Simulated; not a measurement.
Molecular dynamics, with input and output: C2H7NOSi (part 2 of 4)

Continued. System: C2H7NOSi. Method: RKS revPBE-D4/STO-3G. It belongs to a series of runs on one base structure; here: dynamics from the start.

Geometry of the input (Å):
```
C  -1.4789  0.7072  0.4039
C  -0.6245  -0.2802  0.7991
O  -0.9931  -1.1591  1.8702
N  0.6478  -0.6230  0.1797
Si 1.1625  0.2560  -1.2915
H  -2.4867  0.7765  0.8322
H  -1.1799  1.4677  -0.3276
H  -0.3165  -1.9354  1.7215
H  1.4047  -0.6679  0.9195
H  1.3195  1.6967  -1.0879
H  0.1682  0.0174  -2.3270
H  2.4537  -0.3112  -1.6582
```

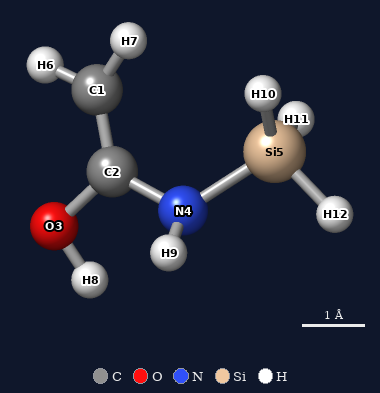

Figure 1. The geometry at step 147 of the log (ball-and-stick view, seen at a tilt; atoms are numbered from 1 in the order of the input).

## What the program printed, continued
```
md step    88: t =    22.00 fs  T =   206.1 K  F+E_penalty+E_count = -13434.26351810 eV  E_kin = 0.266420 eV  conserved = -13433.99709780 eV  (15 SCF iters)
md step    89: t =    22.25 fs  T =   201.0 K  F+E_penalty+E_count = -13434.25694853 eV  E_kin = 0.259873 eV  conserved = -13433.99707531 eV  (15 SCF iters)
md step    90: t =    22.50 fs  T =   197.3 K  F+E_penalty+E_count = -13434.25209566 eV  E_kin = 0.255038 eV  conserved = -13433.99705803 eV  (15 SCF iters)
md step    91: t =    22.75 fs  T =   195.1 K  F+E_penalty+E_count = -13434.24923518 eV  E_kin = 0.252188 eV  conserved = -13433.99704704 eV  (15 SCF iters)
md step    92: t =    23.00 fs  T =   194.6 K  F+E_penalty+E_count = -13434.24854233 eV  E_kin = 0.251499 eV  conserved = -13433.99704294 eV  (14 SCF iters)
md step    93: t =    23.25 fs  T =   195.8 K  F+E_penalty+E_count = -13434.25008085 eV  E_kin = 0.253035 eV  conserved = -13433.99704632 eV  (14 SCF iters)
md step    94: t =    23.50 fs  T =   198.6 K  F+E_penalty+E_count = -13434.25379697 eV  E_kin = 0.256740 eV  conserved = -13433.99705696 eV  (14 SCF iters)
md step    95: t =    23.75 fs  T =   203.0 K  F+E_penalty+E_count = -13434.25952201 eV  E_kin = 0.262448 eV  conserved = -13433.99707429 eV  (14 SCF iters)
md step    96: t =    24.00 fs  T =   208.8 K  F+E_penalty+E_count = -13434.26698135 eV  E_kin = 0.269884 eV  conserved = -13433.99709724 eV  (15 SCF iters)
md step    97: t =    24.25 fs  T =   215.6 K  F+E_penalty+E_count = -13434.27581079 eV  E_kin = 0.278686 eV  conserved = -13433.99712447 eV  (15 SCF iters)
md step    98: t =    24.50 fs  T =   223.1 K  F+E_penalty+E_count = -13434.28557812 eV  E_kin = 0.288424 eV  conserved = -13433.99715435 eV  (15 SCF iters)
md step    99: t =    24.75 fs  T =   231.0 K  F+E_penalty+E_count = -13434.29580912 eV  E_kin = 0.298624 eV  conserved = -13433.99718510 eV  (14 SCF iters)
md step   100: t =    25.00 fs  T =   238.9 K  F+E_penalty+E_count = -13434.30601568 eV  E_kin = 0.308801 eV  conserved = -13433.99721493 eV  (14 SCF iters)
md step   101: t =    25.25 fs  T =   246.4 K  F+E_penalty+E_count = -13434.31572417 eV  E_kin = 0.318482 eV  conserved = -13433.99724215 eV  (14 SCF iters)
md step   102: t =    25.50 fs  T =   253.2 K  F+E_penalty+E_count = -13434.32450272 eV  E_kin = 0.327237 eV  conserved = -13433.99726588 eV  (14 SCF iters)
md step   103: t =    25.75 fs  T =   258.9 K  F+E_penalty+E_count = -13434.33198216 eV  E_kin = 0.334698 eV  conserved = -13433.99728380 eV  (14 SCF iters)
md step   104: t =    26.00 fs  T =   263.5 K  F+E_penalty+E_count = -13434.33787779 eV  E_kin = 0.340582 eV  conserved = -13433.99729576 eV  (14 SCF iters)
md step   105: t =    26.25 fs  T =   266.7 K  F+E_penalty+E_count = -13434.34199946 eV  E_kin = 0.344698 eV  conserved = -13433.99730136 eV  (14 SCF iters)
md step   106: t =    26.50 fs  T =   268.4 K  F+E_penalty+E_count = -13434.34425801 eV  E_kin = 0.346957 eV  conserved = -13433.99730068 eV  (14 SCF iters)
md step   107: t =    26.75 fs  T =   268.7 K  F+E_penalty+E_count = -13434.34466400 eV  E_kin = 0.347370 eV  conserved = -13433.99729380 eV  (14 SCF iters)
md step   108: t =    27.00 fs  T =   267.7 K  F+E_penalty+E_count = -13434.34332180 eV  E_kin = 0.346039 eV  conserved = -13433.99728233 eV  (13 SCF iters)
md step   109: t =    27.25 fs  T =   265.5 K  F+E_penalty+E_count = -13434.34041445 eV  E_kin = 0.343147 eV  conserved = -13433.99726735 eV  (14 SCF iters)
md step   110: t =    27.50 fs  T =   262.2 K  F+E_penalty+E_count = -13434.33618591 eV  E_kin = 0.338936 eV  conserved = -13433.99724952 eV  (14 SCF iters)
md step   111: t =    27.75 fs  T =   258.2 K  F+E_penalty+E_count = -13434.33092156 eV  E_kin = 0.333691 eV  conserved = -13433.99723068 eV  (14 SCF iters)
md step   112: t =    28.00 fs  T =   253.5 K  F+E_penalty+E_count = -13434.32492392 eV  E_kin = 0.327712 eV  conserved = -13433.99721220 eV  (14 SCF iters)
md step   113: t =    28.25 fs  T =   248.6 K  F+E_penalty+E_count = -13434.31849079 eV  E_kin = 0.321295 eV  conserved = -13433.99719542 eV  (14 SCF iters)
md step   114: t =    28.50 fs  T =   243.5 K  F+E_penalty+E_count = -13434.31189469 eV  E_kin = 0.314713 eV  conserved = -13433.99718134 eV  (14 SCF iters)
md step   115: t =    28.75 fs  T =   238.4 K  F+E_penalty+E_count = -13434.30536643 eV  E_kin = 0.308196 eV  conserved = -13433.99717070 eV  (13 SCF iters)
md step   116: t =    29.00 fs  T =   233.6 K  F+E_penalty+E_count = -13434.29908344 eV  E_kin = 0.301920 eV  conserved = -13433.99716384 eV  (13 SCF iters)
md step   117: t =    29.25 fs  T =   229.0 K  F+E_penalty+E_count = -13434.29316382 eV  E_kin = 0.296003 eV  conserved = -13433.99716074 eV  (13 SCF iters)
md step   118: t =    29.50 fs  T =   224.7 K  F+E_penalty+E_count = -13434.28766615 eV  E_kin = 0.290505 eV  conserved = -13433.99716107 eV  (12 SCF iters)
md step   119: t =    29.75 fs  T =   220.8 K  F+E_penalty+E_count = -13434.28259446 eV  E_kin = 0.285430 eV  conserved = -13433.99716412 eV  (13 SCF iters)
md step   120: t =    30.00 fs  T =   217.2 K  F+E_penalty+E_count = -13434.27790777 eV  E_kin = 0.280739 eV  conserved = -13433.99716921 eV  (13 SCF iters)
md step   121: t =    30.25 fs  T =   213.8 K  F+E_penalty+E_count = -13434.27353197 eV  E_kin = 0.276356 eV  conserved = -13433.99717551 eV  (13 SCF iters)
md step   122: t =    30.50 fs  T =   210.6 K  F+E_penalty+E_count = -13434.26937329 eV  E_kin = 0.272191 eV  conserved = -13433.99718209 eV  (13 SCF iters)
md step   123: t =    30.75 fs  T =   207.4 K  F+E_penalty+E_count = -13434.26533173 eV  E_kin = 0.268144 eV  conserved = -13433.99718822 eV  (13 SCF iters)
md step   124: t =    31.00 fs  T =   204.3 K  F+E_penalty+E_count = -13434.26131303 eV  E_kin = 0.264120 eV  conserved = -13433.99719321 eV  (13 SCF iters)
md step   125: t =    31.25 fs  T =   201.2 K  F+E_penalty+E_count = -13434.25723854 eV  E_kin = 0.260042 eV  conserved = -13433.99719675 eV  (13 SCF iters)
md step   126: t =    31.50 fs  T =   197.9 K  F+E_penalty+E_count = -13434.25305213 eV  E_kin = 0.255854 eV  conserved = -13433.99719857 eV  (13 SCF iters)
md step   127: t =    31.75 fs  T =   194.6 K  F+E_penalty+E_count = -13434.24872392 eV  E_kin = 0.251526 eV  conserved = -13433.99719795 eV  (13 SCF iters)
md step   128: t =    32.00 fs  T =   191.1 K  F+E_penalty+E_count = -13434.24425466 eV  E_kin = 0.247059 eV  conserved = -13433.99719616 eV  (13 SCF iters)
md step   129: t =    32.25 fs  T =   187.6 K  F+E_penalty+E_count = -13434.23967188 eV  E_kin = 0.242479 eV  conserved = -13433.99719271 eV  (13 SCF iters)
md step   130: t =    32.50 fs  T =   184.0 K  F+E_penalty+E_count = -13434.23503050 eV  E_kin = 0.237843 eV  conserved = -13433.99718747 eV  (13 SCF iters)
md step   131: t =    32.75 fs  T =   180.4 K  F+E_penalty+E_count = -13434.23041108 eV  E_kin = 0.233230 eV  conserved = -13433.99718120 eV  (14 SCF iters)
md step   132: t =    33.00 fs  T =   177.0 K  F+E_penalty+E_count = -13434.22591535 eV  E_kin = 0.228742 eV  conserved = -13433.99717378 eV  (14 SCF iters)
md step   133: t =    33.25 fs  T =   173.7 K  F+E_penalty+E_count = -13434.22166454 eV  E_kin = 0.224499 eV  conserved = -13433.99716540 eV  (14 SCF iters)
md step   134: t =    33.50 fs  T =   170.7 K  F+E_penalty+E_count = -13434.21779646 eV  E_kin = 0.220640 eV  conserved = -13433.99715663 eV  (14 SCF iters)
md step   135: t =    33.75 fs  T =   168.1 K  F+E_penalty+E_count = -13434.21446072 eV  E_kin = 0.217314 eV  conserved = -13433.99714692 eV  (14 SCF iters)
md step   136: t =    34.00 fs  T =   166.1 K  F+E_penalty+E_count = -13434.21181687 eV  E_kin = 0.214680 eV  conserved = -13433.99713696 eV  (14 SCF iters)
md step   137: t =    34.25 fs  T =   164.7 K  F+E_penalty+E_count = -13434.21002773 eV  E_kin = 0.212901 eV  conserved = -13433.99712715 eV  (14 SCF iters)
md step   138: t =    34.50 fs  T =   164.1 K  F+E_penalty+E_count = -13434.20925283 eV  E_kin = 0.212135 eV  conserved = -13433.99711803 eV  (14 SCF iters)
md step   139: t =    34.75 fs  T =   164.4 K  F+E_penalty+E_count = -13434.20963974 eV  E_kin = 0.212530 eV  conserved = -13433.99711022 eV  (14 SCF iters)
md step   140: t =    35.00 fs  T =   165.7 K  F+E_penalty+E_count = -13434.21131360 eV  E_kin = 0.214209 eV  conserved = -13433.99710448 eV  (14 SCF iters)
md step   141: t =    35.25 fs  T =   168.1 K  F+E_penalty+E_count = -13434.21436533 eV  E_kin = 0.217264 eV  conserved = -13433.99710157 eV  (14 SCF iters)
md step   142: t =    35.50 fs  T =   171.5 K  F+E_penalty+E_count = -13434.21883940 eV  E_kin = 0.221737 eV  conserved = -13433.99710223 eV  (14 SCF iters)
md step   143: t =    35.75 fs  T =   176.1 K  F+E_penalty+E_count = -13434.22472233 eV  E_kin = 0.227615 eV  conserved = -13433.99710707 eV  (14 SCF iters)
md step   144: t =    36.00 fs  T =   181.7 K  F+E_penalty+E_count = -13434.23193346 eV  E_kin = 0.234817 eV  conserved = -13433.99711647 eV  (14 SCF iters)
md step   145: t =    36.25 fs  T =   188.1 K  F+E_penalty+E_count = -13434.24031933 eV  E_kin = 0.243189 eV  conserved = -13433.99713042 eV  (14 SCF iters)
md step   146: t =    36.50 fs  T =   195.3 K  F+E_penalty+E_count = -13434.24965311 eV  E_kin = 0.252505 eV  conserved = -13433.99714841 eV  (14 SCF iters)
md step   147: t =    36.75 fs  T =   203.1 K  F+E_penalty+E_count = -13434.25964085 eV  E_kin = 0.262471 eV  conserved = -13433.99717025 eV  (14 SCF iters)
md step   148: t =    37.00 fs  T =   211.0 K  F+E_penalty+E_count = -13434.26993156 eV  E_kin = 0.272737 eV  conserved = -13433.99719456 eV  (14 SCF iters)
md step   149: t =    37.25 fs  T =   218.9 K  F+E_penalty+E_count = -13434.28013554 eV  E_kin = 0.282916 eV  conserved = -13433.99721970 eV  (14 SCF iters)
md step   150: t =    37.50 fs  T =   226.4 K  F+E_penalty+E_count = -13434.28984724 eV  E_kin = 0.292603 eV  conserved = -13433.99724460 eV  (14 SCF iters)
md step   151: t =    37.75 fs  T =   233.2 K  F+E_penalty+E_count = -13434.29866888 eV  E_kin = 0.301402 eV  conserved = -13433.99726731 eV  (14 SCF iters)
md step   152: t =    38.00 fs  T =   239.0 K  F+E_penalty+E_count = -13434.30623770 eV  E_kin = 0.308951 eV  conserved = -13433.99728620 eV  (14 SCF iters)
md step   153: t =    38.25 fs  T =   243.7 K  F+E_penalty+E_count = -13434.31225049 eV  E_kin = 0.314951 eV  conserved = -13433.99729994 eV  (14 SCF iters)
md step   154: t =    38.50 fs  T =   246.9 K  F+E_penalty+E_count = -13434.31648491 eV  E_kin = 0.319177 eV  conserved = -13433.99730755 eV  (14 SCF iters)
md step   155: t =    38.75 fs  T =   248.7 K  F+E_penalty+E_count = -13434.31881528 eV  E_kin = 0.321507 eV  conserved = -13433.99730845 eV  (14 SCF iters)
md step   156: t =    39.00 fs  T =   249.0 K  F+E_penalty+E_count = -13434.31922119 eV  E_kin = 0.321919 eV  conserved = -13433.99730220 eV  (14 SCF iters)
md step   157: t =    39.25 fs  T =   248.0 K  F+E_penalty+E_count = -13434.31779044 eV  E_kin = 0.320501 eV  conserved = -13433.99728993 eV  (14 SCF iters)
md step   158: t =    39.50 fs  T =   245.6 K  F+E_penalty+E_count = -13434.31471052 eV  E_kin = 0.317438 eV  conserved = -13433.99727232 eV  (14 SCF iters)
md step   159: t =    39.75 fs  T =   242.2 K  F+E_penalty+E_count = -13434.31025593 eV  E_kin = 0.313006 eV  conserved = -13433.99725035 eV  (14 SCF iters)
md step   160: t =    40.00 fs  T =   237.9 K  F+E_penalty+E_count = -13434.30476893 eV  E_kin = 0.307543 eV  conserved = -13433.99722564 eV  (13 SCF iters)
md step   161: t =    40.25 fs  T =   233.2 K  F+E_penalty+E_count = -13434.29863497 eV  E_kin = 0.301435 eV  conserved = -13433.99719993 eV  (13 SCF iters)
md step   162: t =    40.50 fs  T =   228.3 K  F+E_penalty+E_count = -13434.29225689 eV  E_kin = 0.295081 eV  conserved = -13433.99717549 eV  (13 SCF iters)
md step   163: t =    40.75 fs  T =   223.5 K  F+E_penalty+E_count = -13434.28602587 eV  E_kin = 0.288873 eV  conserved = -13433.99715273 eV  (14 SCF iters)
md step   164: t =    41.00 fs  T =   219.1 K  F+E_penalty+E_count = -13434.28030016 eV  E_kin = 0.283167 eV  conserved = -13433.99713356 eV  (14 SCF iters)
md step   165: t =    41.25 fs  T =   215.3 K  F+E_penalty+E_count = -13434.27538214 eV  E_kin = 0.278263 eV  conserved = -13433.99711932 eV  (14 SCF iters)
md step   166: t =    41.50 fs  T =   212.3 K  F+E_penalty+E_count = -13434.27150176 eV  E_kin = 0.274392 eV  conserved = -13433.99710996 eV  (14 SCF iters)
md step   167: t =    41.75 fs  T =   210.2 K  F+E_penalty+E_count = -13434.26880859 eV  E_kin = 0.271703 eV  conserved = -13433.99710573 eV  (14 SCF iters)
md step   168: t =    42.00 fs  T =   209.1 K  F+E_penalty+E_count = -13434.26736800 eV  E_kin = 0.270261 eV  conserved = -13433.99710687 eV  (14 SCF iters)
md step   169: t =    42.25 fs  T =   208.9 K  F+E_penalty+E_count = -13434.26716284 eV  E_kin = 0.270050 eV  conserved = -13433.99711267 eV  (14 SCF iters)
md step   170: t =    42.50 fs  T =   209.6 K  F+E_penalty+E_count = -13434.26810179 eV  E_kin = 0.270979 eV  conserved = -13433.99712240 eV  (14 SCF iters)
md step   171: t =    42.75 fs  T =   211.1 K  F+E_penalty+E_count = -13434.27003066 eV  E_kin = 0.272895 eV  conserved = -13433.99713517 eV  (14 SCF iters)
md step   172: t =    43.00 fs  T =   213.2 K  F+E_penalty+E_count = -13434.27274626 eV  E_kin = 0.275596 eV  conserved = -13433.99715001 eV  (14 SCF iters)
md step   173: t =    43.25 fs  T =   215.7 K  F+E_penalty+E_count = -13434.27601145 eV  E_kin = 0.278845 eV  conserved = -13433.99716599 eV  (14 SCF iters)
md step   174: t =    43.50 fs  T =   218.5 K  F+E_penalty+E_count = -13434.27957001 eV  E_kin = 0.282388 eV  conserved = -13433.99718226 eV  (14 SCF iters)
md step   175: t =    43.75 fs  T =   221.2 K  F+E_penalty+E_count = -13434.28316045 eV  E_kin = 0.285962 eV  conserved = -13433.99719805 eV  (14 SCF iters)
md step   176: t =    44.00 fs  T =   223.8 K  F+E_penalty+E_count = -13434.28652863 eV  E_kin = 0.289316 eV  conserved = -13433.99721310 eV  (14 SCF iters)
md step   177: t =    44.25 fs  T =   226.1 K  F+E_penalty+E_count = -13434.28943650 eV  E_kin = 0.292210 eV  conserved = -13433.99722622 eV  (14 SCF iters)
md step   178: t =    44.50 fs  T =   227.8 K  F+E_penalty+E_count = -13434.29167245 eV  E_kin = 0.294435 eV  conserved = -13433.99723739 eV  (14 SCF iters)
md step   179: t =    44.75 fs  T =   228.8 K  F+E_penalty+E_count = -13434.29305636 eV  E_kin = 0.295810 eV  conserved = -13433.99724632 eV  (14 SCF iters)
md step   180: t =    45.00 fs  T =   229.1 K  F+E_penalty+E_count = -13434.29344475 eV  E_kin = 0.296192 eV  conserved = -13433.99725282 eV  (14 SCF iters)
md step   181: t =    45.25 fs  T =   228.6 K  F+E_penalty+E_count = -13434.29273399 eV  E_kin = 0.295478 eV  conserved = -13433.99725640 eV  (14 SCF iters)
md step   182: t =    45.50 fs  T =   227.1 K  F+E_penalty+E_count = -13434.29086416 eV  E_kin = 0.293607 eV  conserved = -13433.99725764 eV  (15 SCF iters)
md step   183: t =    45.75 fs  T =   224.8 K  F+E_penalty+E_count = -13434.28781854 eV  E_kin = 0.290563 eV  conserved = -13433.99725598 eV  (15 SCF iters)
md step   184: t =    46.00 fs  T =   221.5 K  F+E_penalty+E_count = -13434.28362631 eV  E_kin = 0.286375 eV  conserved = -13433.99725175 eV  (15 SCF iters)
md step   185: t =    46.25 fs  T =   217.5 K  F+E_penalty+E_count = -13434.27836115 eV  E_kin = 0.281116 eV  conserved = -13433.99724484 eV  (14 SCF iters)
md step   186: t =    46.50 fs  T =   212.7 K  F+E_penalty+E_count = -13434.27214048 eV  E_kin = 0.274905 eV  conserved = -13433.99723543 eV  (14 SCF iters)
md step   187: t =    46.75 fs  T =   207.3 K  F+E_penalty+E_count = -13434.26512255 eV  E_kin = 0.267899 eV  conserved = -13433.99722389 eV  (14 SCF iters)
md step   188: t =    47.00 fs  T =   201.4 K  F+E_penalty+E_count = -13434.25750116 eV  E_kin = 0.260291 eV  conserved = -13433.99721010 eV  (15 SCF iters)
md step   189: t =    47.25 fs  T =   195.2 K  F+E_penalty+E_count = -13434.24950064 eV  E_kin = 0.252305 eV  conserved = -13433.99719522 eV  (15 SCF iters)
md step   190: t =    47.50 fs  T =   188.9 K  F+E_penalty+E_count = -13434.24136504 eV  E_kin = 0.244185 eV  conserved = -13433.99717968 eV  (15 SCF iters)
md step   191: t =    47.75 fs  T =   182.7 K  F+E_penalty+E_count = -13434.23334806 eV  E_kin = 0.236184 eV  conserved = -13433.99716429 eV  (15 SCF iters)
md step   192: t =    48.00 fs  T =   176.8 K  F+E_penalty+E_count = -13434.22569979 eV  E_kin = 0.228550 eV  conserved = -13433.99714990 eV  (15 SCF iters)
md step   193: t =    48.25 fs  T =   171.4 K  F+E_penalty+E_count = -13434.21865274 eV  E_kin = 0.221515 eV  conserved = -13433.99713777 eV  (14 SCF iters)
md step   194: t =    48.50 fs  T =   166.5 K  F+E_penalty+E_count = -13434.21240594 eV  E_kin = 0.215278 eV  conserved = -13433.99712834 eV  (14 SCF iters)
md step   195: t =    48.75 fs  T =   162.5 K  F+E_penalty+E_count = -13434.20711213 eV  E_kin = 0.209990 eV  conserved = -13433.99712261 eV  (14 SCF iters)
md step   196: t =    49.00 fs  T =   159.2 K  F+E_penalty+E_count = -13434.20286472 eV  E_kin = 0.205744 eV  conserved = -13433.99712117 eV  (14 SCF iters)
md step   197: t =    49.25 fs  T =   156.7 K  F+E_penalty+E_count = -13434.19968911 eV  E_kin = 0.202565 eV  conserved = -13433.99712434 eV  (14 SCF iters)
md step   198: t =    49.50 fs  T =   155.0 K  F+E_penalty+E_count = -13434.19753823 eV  E_kin = 0.200406 eV  conserved = -13433.99713206 eV  (14 SCF iters)
md step   199: t =    49.75 fs  T =   154.1 K  F+E_penalty+E_count = -13434.19629370 eV  E_kin = 0.199150 eV  conserved = -13433.99714392 eV  (14 SCF iters)
md step   200: t =    50.00 fs  T =   153.7 K  F+E_penalty+E_count = -13434.19577297 eV  E_kin = 0.198614 eV  conserved = -13433.99715902 eV  (14 SCF iters)
md step   201: t =    50.25 fs  T =   153.6 K  F+E_penalty+E_count = -13434.19574283 eV  E_kin = 0.198567 eV  conserved = -13433.99717632 eV  (14 SCF iters)
md step   202: t =    50.50 fs  T =   153.8 K  F+E_penalty+E_count = -13434.19593783 eV  E_kin = 0.198744 eV  conserved = -13433.99719428 eV  (14 SCF iters)
md step   203: t =    50.75 fs  T =   153.9 K  F+E_penalty+E_count = -13434.19608373 eV  E_kin = 0.198872 eV  conserved = -13433.99721131 eV  (14 SCF iters)
md step   204: t =    51.00 fs  T =   153.7 K  F+E_penalty+E_count = -13434.19592294 eV  E_kin = 0.198697 eV  conserved = -13433.99722565 eV  (14 SCF iters)
md step   205: t =    51.25 fs  T =   153.2 K  F+E_penalty+E_count = -13434.19524120 eV  E_kin = 0.198005 eV  conserved = -13433.99723600 eV  (14 SCF iters)
```

Timing: the revPBE-D4/STO-3G dynamics run behind this (12 atoms in its input) took 11 min of wall time on one thread of Arm Neoverse V1, with a peak memory of 0.083 GiB. Launch command: `dft run input.yaml --threads 1 --pin off --max-ram 2048MiB --backend cpu --events-out ev --progress --plain --runs-dir out`. The host was shared, so the time is rough. The program was a development build.
